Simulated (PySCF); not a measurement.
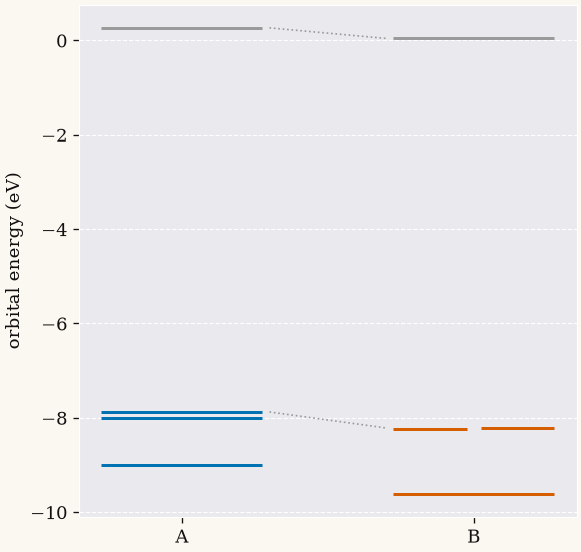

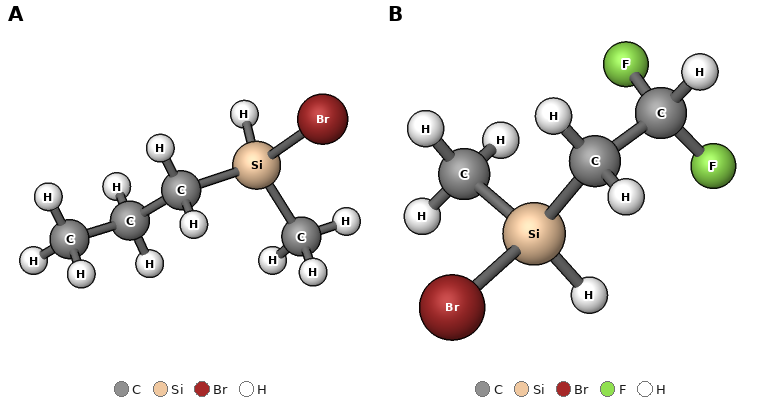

Related molecules: A is C₄H₁₁BrSi, SMILES CCC[Si@H](C)Br; B is C₃H₇BrF₂Si, SMILES C[Si@H](Br)CC(F)F. Frontier orbital energies, PBE0/def2-SVPD with PySCF 2.14.0, at a GFN2-xTB geometry (no frequency check); drawn are at most three filled levels and, in grey, the LUMO with any level within 0.03 eV of it; dotted lines join the HOMOs and the LUMOs.

### What does the change do to the frontier levels?

From A to B the HOMO falls by 0.34 eV and the LUMO falls by 0.22 eV, so the separation goes from 8.14 to 8.26 eV.

Limits of at least one run: empty levels above zero depend strongly on the basis; one conformer of a flexible molecule; spin-orbit coupling is left out, and with Br it can shift these levels and split any degenerate set; the tight-binding geometry is rougher than a DFT one and adds to the error.

Of two timed runs behind this (TDDFT PBE0/def2-SVPD; inputs of 14 to 17 atoms), the shorter took 85 s of wall time and the longer 86 s, on one thread of Arm Neoverse N1. The hosts were shared, so the times are rough.
